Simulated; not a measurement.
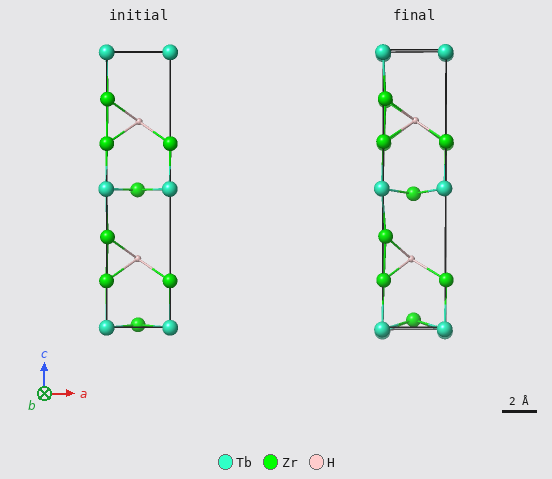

The structure of solid TbZr3H (a generated structure, set up in P1) (coarse preliminary run) before (left) and after (right) a relaxation, at one scale.

A ball-and-stick model of the cell of the calculation, seen along the b axis.

Computed with DFT PBE, scalar-relativistic, plane waves, PAW; 4f electrons in the core of a trivalent norm-conserving potential. Settings: plane-wave cutoff 690 eV; k-point mesh 6 × 6 × 2; occupations gaussian; smearing width 0.2 eV; no spin polarisation; cell and atoms relaxed; force threshold 0.025 eV/Å; at most 60 steps.

> What changed between the two?

The run was cut off at its time limit before the relaxation converged, so the last structure is only a point on the way. Over 2 geometry steps the energy falls by 96.4 meV per atom. Largest force component: 1.4 eV/Å at the start, 1.5 eV/Å at the end. The pressure goes from −0.30 to 0.90 GPa. The atom that moves furthest relative to the cell is a Zr atom (0.36 Å along [0 3 2]). By element the largest moves are Zr 0.36 Å, Tb 0.18 Å, H 0.15 Å. Cell: a 3.774 → 3.718 Å (−1.5 %), b 3.804 → 3.724 Å (−2.1 %), c 16.378 → 16.529 Å (+0.9 %), α 92.6° → 96.3°, β 90.0° → 89.5°, γ 91.2° → 90.7°. Volume −3.2 %. Near-neighbour distances that change, for instance: Zr–Zr 3.775 → 3.373 Å, Zr–Zr 3.748 → 3.457 Å, Zr–Zr 3.713 → 3.438 Å, H–Zr 2.898 → 2.624 Å. Among the angles between lasting bonds that change: Tb–Zr–Tb 171.4° → 152.9°, Zr–Tb–Zr 171.4° → 152.9°, Zr–Tb–Zr 95.8° → 111.6°. The space group stays P1 (No. 1). Cost: 8.5 min on 1 thread of Arm Neoverse V1, on a shared host, peak memory 1.1 GiB.
